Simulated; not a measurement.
# 6-layer 2H-WS2 (2H stacking) in a perpendicular field

What dipole does a perpendicular field induce in the 6-layer 2H-WS2 (2H stacking), and does the gap follow? A positive field points along +c.

Calculated with an electronic-structure code; plane-wave DFT, PBE-D3(BJ), built-in PAW.

**1. The structure**

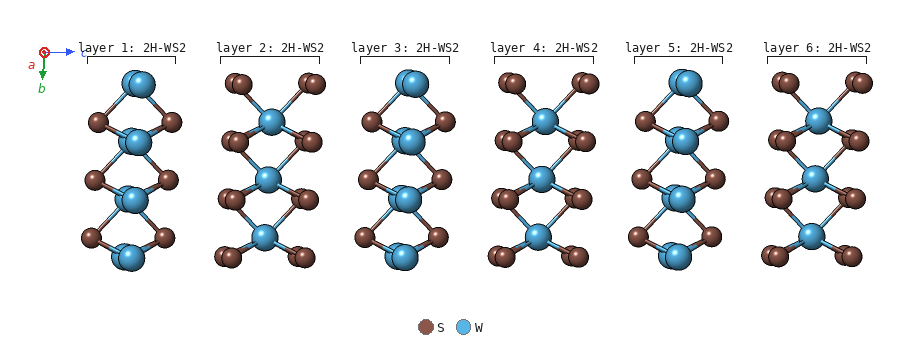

The starting structure, seen from the side, with the c axis across the page (sulfur brown, tungsten blue). 1×3×1 cells are drawn. Bonds to atoms that aren't drawn are left out. Some periodic images of atoms are drawn too.

The cell holds 18 atoms: 12 S and 6 W. Cell: a = 3.180 Å, b = 3.180 Å, c = 102.754 Å, α = 90.0°, β = 90.0°, γ = 120.0°. Regions: layer 1: 2H-WS2, 3 atoms (2 S and 1 W); layer 2: 2H-WS2, 3 atoms (2 S and 1 W); layer 3: 2H-WS2, 3 atoms (2 S and 1 W); layer 4: 2H-WS2, 3 atoms (2 S and 1 W); layer 5: 2H-WS2, 3 atoms (2 S and 1 W); layer 6: 2H-WS2, 3 atoms (2 S and 1 W). Vacuum lies along c.

**2. Relaxing the slab**

The starting cell is a guess, so the in-plane lattice and the atoms are relaxed first, with the slab cut off from its images along the normal.

input.yaml reads:

```yaml
crystal:
  lattice:
    - [3.18, 0.0, 0.0]
    - [-1.59, 2.753960784, 0.0]
    - [0.0, 0.0, 102.7537213898]
  atoms:
    - { symbol: S, position: [0.3333333333, 0.6666666667, 0.325535655] }
    - { symbol: W, position: [0.0, 0.0, 0.3424480363] }
    - { symbol: S, position: [0.3333333333, 0.6666666667, 0.3593604176] }
    - { symbol: S, position: [0.0, 0.0, 0.3885564405] }
    - { symbol: W, position: [0.3333333333, 0.6666666667, 0.4054688218] }
    - { symbol: S, position: [0.0, 0.0, 0.4223812031] }
    - { symbol: S, position: [0.3333333333, 0.6666666667, 0.451577226] }
    - { symbol: W, position: [0.0, 0.0, 0.4684896073] }
    - { symbol: S, position: [0.3333333333, 0.6666666667, 0.4854019885] }
    - { symbol: S, position: [0.0, 0.0, 0.5145980115] }
    - { symbol: W, position: [0.3333333333, 0.6666666667, 0.5315103927] }
    - { symbol: S, position: [0.0, 0.0, 0.548422774] }
    - { symbol: S, position: [0.3333333333, 0.6666666667, 0.5776187969] }
    - { symbol: W, position: [0.0, 0.0, 0.5945311782] }
    - { symbol: S, position: [0.3333333333, 0.6666666667, 0.6114435595] }
    - { symbol: S, position: [0.0, 0.0, 0.6406395824] }
    - { symbol: W, position: [0.3333333333, 0.6666666667, 0.6575519637] }
    - { symbol: S, position: [0.0, 0.0, 0.674464345] }
  periodic: [true, true, false]
kpoints:
  mp_grid: { grid: [12, 12, 1] }
hamiltonian:
  xc: pbe
  dispersion: d3bj
scf:
  occupations: { method: fermi_dirac, width: 0.05 }
  convergence: { dr2_threshold: 1.0e-09 }
relax:
  f_tol: 0.004
  max_steps: 90
  cell: {}
output:
  write_potential: true
  write_density: true
  volumetric_format: npy
```

On the command line:

```
$ dft run input.yaml --threads 4 --pin off --max-ram 16384MiB --backend cpu --events-out ev --progress --plain --runs-dir out
```

Numbers of over 12 decimals in the logs are rounded to 6 here.

What it wrote:

```text
Warning: relax.cell: scf.convergence.dr2_threshold = 1e-9 eV is looser than the 8.56097698031e-11 eV advised for a relaxation that steers and ends on the stress (1e-10 eV for each atom of the cell: 18, times the square of relax.cell.stress_2d_tol = 0.05 N/m over 45.9 Å (the atoms' height at the walk's start and 5 Å past either face), 1.090e-2 GPa, over a crystal's default 0.05). What an SCF threshold leaves in a stress goes as its square root, and in the free energy as the threshold itself, and one threshold admits the most on a small cell: [figures from the program's tests cut] Set scf.convergence.dr2_threshold to 8.56097698031e-11 eV or tighter. [rest of the remark cut]
Engine: dft, aarch64-unknown-linux-gnu
Pseudopotentials: kind: paw
Pseudopotential: S, paw, valence charge 6, recommended cutoff 420 eV (normal), S.paw
Pseudopotential: W, paw, valence charge 14, recommended cutoff 420 eV (normal), W.paw
Functional definition: PBE
  parameter kappa = 0.804
  parameter beta = 0.066725
  exchange = pbe_x(kappa = kappa, mu = beta*pi^2/3)
  correlation = pbe_c(beta = beta)
Crystal: 18 atoms, lattice volume = 899.876 Å³
Basis set: ecut = 420 eV, 17695 PW (Γ), exchange–correlation on 48×48×1440 points (8 copies of the dense FFT grid, shifted against one another)
Bands: 96, of which v1, the nominal top of the filled ones, is band 78 counted from 1 (77 counted from 0)
Symmetry: 12 space group operations
Space group: P-3m1 (ITA 164), of the structure as read, at distance tolerance 9.7e-5 Å
k-points: 19 of 144
Non-local potential: S, projectors of the file, l = 0: 2, l = 1: 2, l = 2: 2
Non-local potential: W, projectors of the file, l = 0: 3, l = 1: 2, l = 2: 2, l = 3: 1
PAW form: soft (Blöchl's): semilocal exchange-correlation on the pseudo side does not see the compensation charge
PAW one-centre angular grid: S, 110 points (default); XC on 64 Gauss nodes
PAW one-centre angular grid: W, 590 points (default); XC on 64 Gauss nodes
Initial density: superposition of atomic densities (neutral atoms: chi_scale 0, normalization atom), corrected by the library's trained network
Initial wavefunctions: pseudopotential atomic-orbital guess
Functional: x = pbe(κ = 0.804, μ = 0.219515), c = pbe(β = 0.066725)
SCF iter   1: F=—  HF=-73152.527820 eV  |F-HF|=—  |Δ(HF+E_count)|=         —  Δρ=3.09e-3  dr2=1.11e-1  ethr=1.77e-3  ⟨swp⟩=11.3  Hψ=11319  notcnv=0
preconditioner: auto → Resta (q_TF=auto, 2.037 Å⁻¹)  ε∞=3.8  [insulator: Δε(μ)=0.978 eV  Ē_g=7.705 eV  σ=0.050 eV  W_gap=1.00  n_scr=66 (ndim 8)  ℏωp=12.9 eV  f_vac=0.617  D(μ)=0.00/eV (n_scr^D=0)  ε∞_Penn≈3.8  vacuum switching on, ρ_ref=4.3e-3 e/Å³]
SCF iter   2: F=—  HF=-73152.563160 eV  |F-HF|=—  |Δ(HF+E_count)|=   3.53e-2  Δρ=1.99e-3  dr2=1.03e-1  ethr=7.14e-5  ⟨swp⟩=3.9  Hψ=4613  notcnv=0  defer=115
SCF iter   3: F=—  HF=-73152.561413 eV  |F-HF|=—  |Δ(HF+E_count)|=   1.75e-3  Δρ=1.34e-3  dr2=1.01e-2  ethr=6.61e-5  ⟨swp⟩=3.1  Hψ=3127  notcnv=0  defer=109
SCF iter   4: F=—  HF=-73152.569956 eV  |F-HF|=—  |Δ(HF+E_count)|=   8.54e-3  Δρ=3.54e-4  dr2=2.37e-3  ethr=6.47e-6  ⟨swp⟩=3.4  Hψ=3767  notcnv=0  defer=111
SCF iter   5: F=—  HF=-73152.570026 eV  |F-HF|=—  |Δ(HF+E_count)|=   6.96e-5  Δρ=8.13e-5  dr2=8.01e-5  ethr=1.52e-6  ⟨swp⟩=3.3  Hψ=3486  notcnv=0  defer=114
SCF iter   6: F=—  HF=-73152.570037 eV  |F-HF|=—  |Δ(HF+E_count)|=   1.10e-5  Δρ=3.56e-5  dr2=2.10e-5  ethr=5.13e-8  ⟨swp⟩=3.2  Hψ=3905  notcnv=0  defer=114
SCF iter   7: F=—  HF=-73152.570063 eV  |F-HF|=—  |Δ(HF+E_count)|=   2.67e-5  Δρ=2.31e-5  dr2=3.98e-5  ethr=1.35e-8  ⟨swp⟩=2.9  Hψ=3352  notcnv=0  defer=114
SCF iter   8: F=—  HF=-73152.570057 eV  |F-HF|=—  |Δ(HF+E_count)|=   6.55e-6  Δρ=8.89e-6  dr2=1.89e-6  ethr=1.35e-8  ⟨swp⟩=2.7  Hψ=2897  notcnv=0  defer=114
SCF iter   9: F=—  HF=-73152.569878 eV  |F-HF|=—  |Δ(HF+E_count)|=   1.79e-4  Δρ=3.34e-6  dr2=3.87e-7  ethr=1.21e-9  ⟨swp⟩=3.1  Hψ=3577  notcnv=0  defer=122
SCF iter  10: F=—  HF=-73152.569878 eV  |F-HF|=—  |Δ(HF+E_count)|=   1.43e-8  Δρ=2.48e-6  dr2=4.13e-7  ethr=2.48e-10  ⟨swp⟩=2.9  Hψ=3097  notcnv=0  defer=122
SCF iter  11: F=—  HF=-73152.569878 eV  |F-HF|=—  |Δ(HF+E_count)|=   2.81e-9  Δρ=8.45e-7  dr2=1.64e-8  ethr=2.48e-10  ⟨swp⟩=2.5  Hψ=2470  notcnv=0  defer=122
SCF iter  12: F=—  HF=-73152.569878 eV  |F-HF|=—  |Δ(HF+E_count)|=   3.06e-8  Δρ=6.62e-7  dr2=1.36e-8  ethr=1.05e-11  ⟨swp⟩=3.2  Hψ=4007  notcnv=0  defer=122
SCF iter  13: F=—  HF=-73152.569878 eV  |F-HF|=—  |Δ(HF+E_count)|=   1.59e-9  Δρ=2.22e-7  dr2=1.55e-9  ethr=8.75e-12  ⟨swp⟩=2.4  Hψ=2361  notcnv=0  defer=122
SCF iter  14: F=-73152.569878 eV  HF=-73152.569878 eV  |F-HF|=2.11e-9  |Δ(HF+E_count)|=  9.17e-10  Δρ=1.01e-7  dr2=3.95e-10  ethr=1.00e-12  ⟨swp⟩=11.4  Hψ=14268  notcnv=0
SCF 1 converged in 14 iterations: F = -73152.569878 eV  dr2 = 3.95e-10
  greatest PAW one-centre occupation: 1.000 electrons in one spin orbital (limit 2), on the W atom at site 16 (counted from 0), in its partial waves of l = 0
relax step   1: F+E_penalty+E_count = -73152.56987820 eV  Δ(F+E_penalty+E_count) = +0.000e0 eV  max|allowed force component| = 2.684e0 eV/Å  Δτ_max = 0.0000 Å  P = -39.531 N/m  Ω = 899.876 Å³  fix = [c, alpha, beta]  reactions: c -0.000 N/m  (14 SCF iters, accepted)
Crystal: 18 atoms, lattice volume = 884.091 Å³
Basis set: ecut = 420 eV, 17083 PW (Γ), exchange–correlation on 48×48×1440 points (8 copies of the dense FFT grid, shifted against one another)
Initial density: handed on by an earlier stage of this run
Initial wavefunctions: those handed on with the density
iter 1 solved again at ethr=1.06e-3 eV; its pass at ethr=3.10e-3 eV (dr2=1.65e0 eV) is discarded
SCF iter   1: F=—  HF=-73155.681558 eV  |F-HF|=—  |Δ(HF+E_count)|=         —  Δρ=1.03e-2  dr2=1.70e0  ethr=1.06e-3  ⟨swp⟩=2.0  Hψ=13328  notcnv=0
preconditioner: auto → Resta (q_TF=auto, 2.043 Å⁻¹)  ε∞=3.4  [insulator: Δε(μ)=1.250 eV  Ē_g=8.458 eV  σ=0.050 eV  W_gap=1.00  n_scr=66 (ndim 8)  ℏωp=13.0 eV  f_vac=0.621  D(μ)=0.00/eV (n_scr^D=0)  ε∞_Penn≈3.4  vacuum switching on, ρ_ref=5.2e-3 e/Å³]
SCF iter   2: F=—  HF=-73155.407514 eV  |F-HF|=—  |Δ(HF+E_count)|=   2.74e-1  Δρ=4.91e-3  dr2=3.20e-1  ethr=1.06e-3  ⟨swp⟩=3.7  Hψ=3285  notcnv=0  defer=3
SCF iter   3: F=—  HF=-73155.354299 eV  |F-HF|=—  |Δ(HF+E_count)|=   5.32e-2  Δρ=2.56e-3  dr2=4.77e-2  ethr=2.05e-4  ⟨swp⟩=4.2  Hψ=3890  notcnv=0  defer=113
SCF iter   4: F=—  HF=-73155.346698 eV  |F-HF|=—  |Δ(HF+E_count)|=   7.60e-3  Δρ=6.97e-4  dr2=4.44e-3  ethr=3.06e-5  ⟨swp⟩=3.2  Hψ=3640  notcnv=0  defer=118
[...]
relax step  10: F+E_penalty+E_count = -73155.63958437 eV  Δ(F+E_penalty+E_count) = -3.042e-4 eV  max|allowed force component| = 2.206e-2 eV/Å  Δτ_max = 0.0535 Å  P = +0.126 N/m  Ω = 885.608 Å³  energy of the carried Pulay correction = +7.752e-4 eV  fix = [c, alpha, beta]  reactions: c +0.000 N/m  (12 SCF iters, accepted)
relax step  11: F+E_penalty+E_count = -73155.64006976 eV  Δ(F+E_penalty+E_count) = -4.854e-4 eV  max|allowed force component| = 3.736e-3 eV/Å  Δτ_max = 0.0199 Å  P = -0.011 N/m  Ω = 885.828 Å³  energy of the carried Pulay correction = +7.632e-4 eV  fix = [c, alpha, beta]  reactions: c -0.000 N/m  (11 SCF iters, accepted)
relax step  12: F+E_penalty+E_count = -73155.64009111 eV  Δ(F+E_penalty+E_count) = -2.135e-5 eV  max|allowed force component| = 1.233e-3 eV/Å  Δτ_max = 0.0068 Å  P = +0.015 N/m  Ω = 885.730 Å³  energy of the carried Pulay correction = +7.686e-4 eV  fix = [c, alpha, beta]  reactions: c +0.000 N/m  (11 SCF iters, accepted)
Initial wavefunctions: pseudopotential atomic-orbital guess (no wavefunctions were taken with the density)
iter 1 solved again at ethr=2.18e-7 eV; its pass at ethr=3.10e-3 eV (dr2=3.41e-4 eV) is discarded
SCF iter   1: F=—  HF=-73155.639434 eV  |F-HF|=—  |Δ(HF+E_count)|=         —  Δρ=1.60e-5  dr2=3.22e-7  ethr=2.18e-7  ⟨swp⟩=7.4  Hψ=22026  notcnv=0
SCF iter   2: F=—  HF=-73155.639220 eV  |F-HF|=—  |Δ(HF+E_count)|=   2.14e-4  Δρ=8.14e-6  dr2=8.33e-8  ethr=2.06e-10  ⟨swp⟩=5.4  Hψ=6696  notcnv=0
SCF iter   3: F=—  HF=-73155.639220 eV  |F-HF|=—  |Δ(HF+E_count)|=   5.12e-8  Δρ=1.16e-6  dr2=4.45e-8  ethr=5.34e-11  ⟨swp⟩=2.9  Hψ=3842  notcnv=0
SCF iter   4: F=—  HF=-73155.639220 eV  |F-HF|=—  |Δ(HF+E_count)|=   6.01e-9  Δρ=4.36e-7  dr2=1.61e-9  ethr=2.85e-11  ⟨swp⟩=2.7  Hψ=3031  notcnv=0
SCF iter   5: F=-73155.639220 eV  HF=-73155.639220 eV  |F-HF|=5.62e-9  |Δ(HF+E_count)|=  8.88e-10  Δρ=2.17e-7  dr2=3.25e-10  ethr=1.00e-12  ⟨swp⟩=17.7  Hψ=17840  notcnv=0
SCF 13 converged in 5 iterations: F = -73155.639220 eV  dr2 = 3.25e-10
relax step  13: F+E_penalty+E_count = -73155.63921976 eV  Δ(F+E_penalty+E_count) = +8.713e-4 eV  max|allowed force component| = 1.170e-3 eV/Å  Δτ_max = 0.0000 Å  P = +0.027 N/m  Ω = 885.730 Å³  fix = [c, alpha, beta]  reactions: c +0.000 N/m  stress off target by 2.69e-2 N/m on what of the cell is left free  SCF on the basis re-selected at this cell (its energy is not comparable with the rows above)  (5 SCF iters)
basis re-selected at this cell: Δ(F+E_penalty+E_count) = +8.713e-4 eV, ΔP = +0.012 N/m vs the last step (what re-selecting the basis moved, of the pressure what is left beyond the Pulay correction that the steps carried, after the strain that the cell walked since its last selection, with what the two solves' SCF thresholds leave and, on support functions, any second-order correction that the steps lacked; it is no m [...]
WARN: The output density's exchange-correlation potential varies sharply where the density is thin. Do not read a vacuum level from v_tot or v_xc, or from such a field of the output density. On a cell that repeats whose density bears no net charge and no dipole along the vacuum's axis use v_es (v_loc + v_h of the components); under efield.dipole_correction with no amplitude use v_es + v_field, which holds any externa [...]
SCF converged after 5 iterations
Free energy (F): -73155.639220 eV
Harris-Foulkes:  -73155.639220 eV  (|F-HF|=5.62e-9)
Internal energy: -73155.639217 eV  (E = F + TS)
E sigma→0 (E₀):  -73155.639218 eV
Entropy (-TS):   -0.000003 eV (-0.000 meV/atom)
Fermi energy:    -4.609227 eV
--- Per-component energies (eV) ---
  E_band       = -3736.584656
  E_kinetic    = 4002.825868
  E_local      = -3493184.459234  (includes V_loc(G=0)·N_el)
  E_nonlocal   = 344.345544
  E_hartree    = 1744202.387445
  E_xc         = -2775.205589
  E_vxc        = -2493.320385  (∫ρ·V_xc dr)
  E_paw        = -58578.963531  (= ΣΔE_a)
  E_vpaw       = -810.753203  (= ΣTr[D̂ρ^β])
  E_aug_tail   = -0.000371  (compensation charges beyond the density's cutoff)
  E_ewald      = 1732840.862944
  E_disp       = -7.432293  (pairwise vdW)
  E_smearing   = -0.000003  (= −TS)
  E_closure    = -0.000000  (closes the sum)
  Σ components = -73155.639220   (vs F -73155.639220, Δ=0.00e0)
--- Forces (eV/Å), atoms counted from 1 ---
  atom   1  S      0.00000000     0.00000000     0.00105780
  atom   2  W     -0.00000000    -0.00000000     0.00001132
  atom   3  S      0.00000000     0.00000000    -0.00117011
  atom   4  S     -0.00000000    -0.00000000     0.00101158
  atom   5  W      0.00000000     0.00000000     0.00025926
  atom   6  S     -0.00000000    -0.00000000    -0.00014167
  atom   7  S      0.00000000     0.00000000    -0.00011463
  atom   8  W     -0.00000000    -0.00000000    -0.00018497
  atom   9  S      0.00000000     0.00000000    -0.00020767
  atom  10  S     -0.00000000    -0.00000000     0.00020767
  atom  11  W      0.00000000     0.00000000     0.00018497
  atom  12  S     -0.00000000    -0.00000000     0.00011463
  atom  13  S      0.00000000     0.00000000     0.00014167
  atom  14  W     -0.00000000    -0.00000000    -0.00025926
  atom  15  S      0.00000000     0.00000000    -0.00101158
  atom  16  S     -0.00000000    -0.00000000     0.00117011
  atom  17  W      0.00000000     0.00000000    -0.00001132
  atom  18  S     -0.00000000    -0.00000000    -0.00105780
  max |Σ_I F_I| component: 2.31e-18 eV/Å
--- 2D stress c σ (N/m, compression-positive) ---
        0.026933       0.000000       0.000000
        0.000000       0.026933       0.000000
        0.000000       0.000000       0.000000
  P = ½ c Tr σ = 0.0269 N/m
--- Band table (eV; the first three rows and the last of 19) ---
  k-point 0: bands = [... 74 lower, -5.5421, -5.3047, -5.1422, -5.0477, -2.7815, -2.7815, -2.7811, -2.7811, ... 14 higher]
  k-point 1: bands = [... 74 lower, -5.6413, -5.4624, -5.3475, -5.2846, -2.8922, -2.8883, -2.8728, -2.8652, ... 14 higher]
  k-point 2: bands = [... 74 lower, -6.0246, -5.9596, -5.9290, -5.9179, -3.4791, -3.4131, -3.3047, -3.1755, ... 14 higher]
  k-point 18: bands = [... 74 lower, -5.7398, -5.6854, -5.6359, -5.6023, -3.7632, -3.7632, -3.7627, -3.7627, ... 14 higher]
  the weakly bound empty levels are not read free of the cell's end (no_gap_told)
--- Relaxed structure (12 steps of the walk, 11 accepted, 1 SCFs on fresh bases) ---
  F+E_penalty+E_count = -73155.63921976 eV   max|allowed force component| = 1.170e-3 eV/Å   (the final SCF, on the basis selected at the relaxed cell)
  cell:  # Å, volume = 885.7297 Å³
    - [3.154907, 0, 0]
    - [-1.577453, 2.732229, 0]
    - [0, 0, 102.7537213898]
  atoms:
    - { symbol: S, position: [0.333333, 0.666667, 0.336859] }
    - { symbol: W, position: [3.259453751358316e-17, -5.088522196306342e-17, 0.352208] }
    - { symbol: S, position: [0.333333, 0.666667, 0.367539] }
    - { symbol: S, position: [2.7132748006316127e-17, -5.0885221963063406e-17, 0.396033] }
    - { symbol: W, position: [0.333333, 0.666667, 0.411357] }
    - { symbol: S, position: [1.9533146807571945e-17, -5.0885221963063406e-17, 0.426680] }
    - { symbol: S, position: [0.333333, 0.666667, 0.455135] }
    - { symbol: W, position: [1.395870851809626e-17, -5.0885221963063406e-17, 0.470458] }
    - { symbol: S, position: [0.333333, 0.666667, 0.485780] }
    - { symbol: S, position: [8.346945125466756e-18, -5.0885221963063406e-17, 0.514220] }
    - { symbol: W, position: [0.333333, 0.666667, 0.529542] }
    - { symbol: S, position: [7.433731645981863e-19, -5.0885221963063406e-17, 0.544865] }
    - { symbol: S, position: [0.333333, 0.666667, 0.573320] }
    - { symbol: W, position: [-4.8299103089907466e-18, -5.0885221963063406e-17, 0.588643] }
    - { symbol: S, position: [0.333333, 0.666667, 0.603967] }
    - { symbol: S, position: [-1.030769624245771e-17, -5.08852219630634e-17, 0.632461] }
    - { symbol: W, position: [0.333333, 0.666667, 0.647792] }
    - { symbol: S, position: [-1.7829362983663377e-17, -5.08852219630634e-17, 0.663141] }
```

It took 11 min on 4 threads of Arm Neoverse V1, shared host; peak memory 2.8 GiB.

Relaxation path:

```tsv
step	energy less that of the first step (eV)	largest force component (eV/Å)	volume (Å³)
1	0.0000	2.6844	899.88
2	-2.7764	0.7346	884.09
3	-2.9437	0.1860	884.07
4	-2.9839	0.0683	884.35
5	-3.0205	0.0760	884.83
6	-3.0478	0.0360	884.67
7	-3.0658	0.0413	885.29
8	-3.0645	0.0736	886.04
9	-3.0694	0.0161	885.78
10	-3.0697	0.0221	885.61
11	-3.0702	0.0037	885.83
12	-3.0702	0.0012	885.73
13*	-3.0693	0.0012	885.73
```

Relaxation steps marked * repeat the geometry before them on a plane-wave basis chosen anew for their cell, so energy and pressure can jump there. Relaxation step 8 was tried and not accepted.

The run keeps the 12 symmetry operations that it works with, so distortions that break them were not tested.

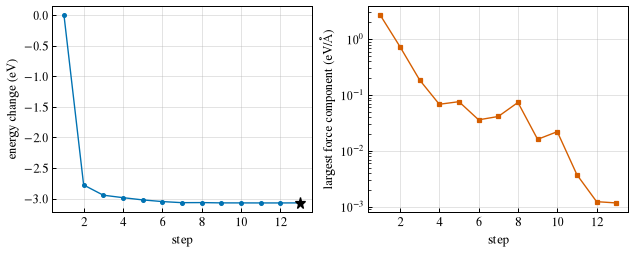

Energy and largest force along the relaxation. Stars mark steps on a basis chosen anew.

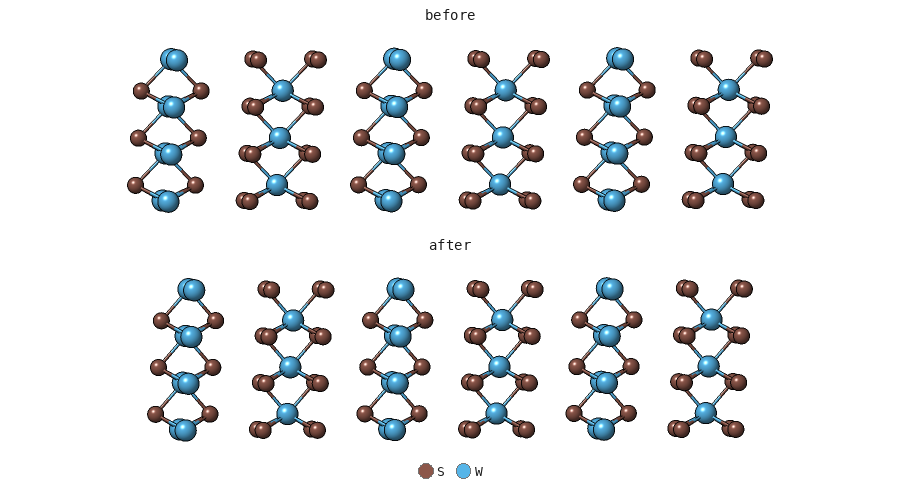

Before and after, at one scale. Bonds to atoms that aren't drawn are left out.

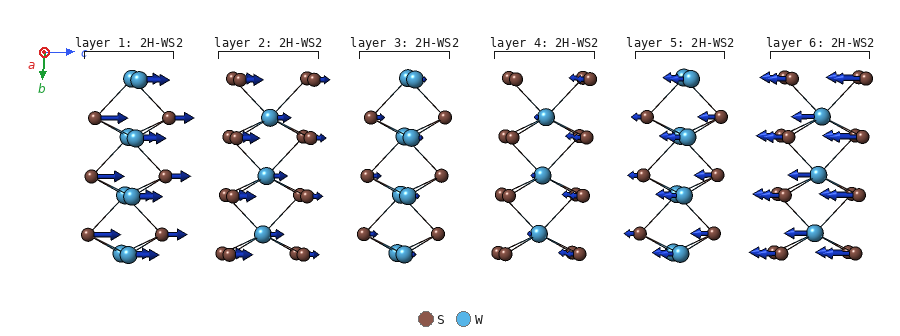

Displacements in the relaxation, exaggerated, measured against the changing cell; the longest in the cell stands for 1.16 Å. Bonds to atoms that aren't drawn are left out. 1×3×1 cells are drawn. Some periodic images of atoms are drawn too.

```tsv
cell as run	before	after	change
a (Å)	3.180	3.155	-0.8 %
b (Å)	3.180	3.155	-0.8 %
```

The atoms that moved most (Å, along periodic axes as changes of fractional coordinates times the final cell, across vacuum about the mean position):

```tsv
atom	dx	dy	dz	length
S18	0.000	0.000	-1.164	1.164
S1	0.000	0.000	1.164	1.164
W2	0.000	0.000	1.003	1.003
W17	0.000	0.000	-1.003	1.003
S3	0.000	0.000	0.840	0.840
S16	0.000	0.000	-0.840	0.840
S4	0.000	0.000	0.768	0.768
S15	0.000	0.000	-0.768	0.768
```

The lattice constant a goes from 3.180 to 3.155 Å.

(Part 1 of 2 ends here.)

[Logs are printed without paths, hosts, clocks, repeated set-up lines and the standing remarks that a program may print on its own settings, such as how far it seeks lower states.]

[Hosts, paths, dates, database ids (printed as entryN), source tags and the programs' standing remarks are cut or masked in the printed files.]

[Maps of the electrostatic potential energy from the program leave out the sawtooth potential of an applied field or a dipole correction, so their vacuum need not be flat; planar profiles and work functions include it.]
